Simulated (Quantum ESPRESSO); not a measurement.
# The band structure of MoSe₂

A single layer of MoSe₂ with a hexagonal cell, 3.3 Å from its lowest to its highest nuclei; a = 3.321 Å in the plane. These bands were computed with PBE and spin–orbit coupling in Quantum ESPRESSO (a plane-wave cutoff of 1415 eV). Dots are the computed points. Zero is the top of the valence band.

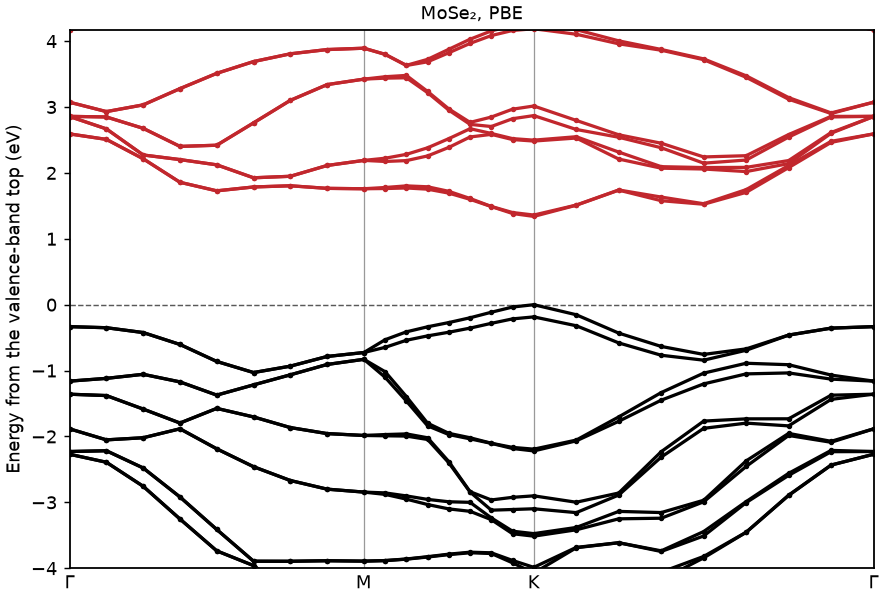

## Read from the plot

1. Where on the path is the highest filled state?
2. Where is the bottom of the conduction band?
3. Is the gap on this path direct, and how large is it?

## Answers

1. At K.
2. At K.
3. Direct, 1.34 eV.

PBE as a rule gives too small a gap, so the measured one is probably larger.

Wall times in the study that this comes from, which may hold more runs than are used here (Quantum ESPRESSO's pw.x, PBE, spin-orbit, MoSe2, 3 atoms, cutoff 104 Ry), all on 16 MPI ranks of AMD EPYC 7R43 (Zen 3), shared host:

| run | k-mesh | wall time |
| --- | --- | --- |
| SCF | 12×12×1 | 2 min |
| bands at fixed density | – | 36 s |

Each time is that of one step. Some steps read the files of earlier runs, which need not all be listed here.

[This study's Quantum ESPRESSO runs used version 7.5.]
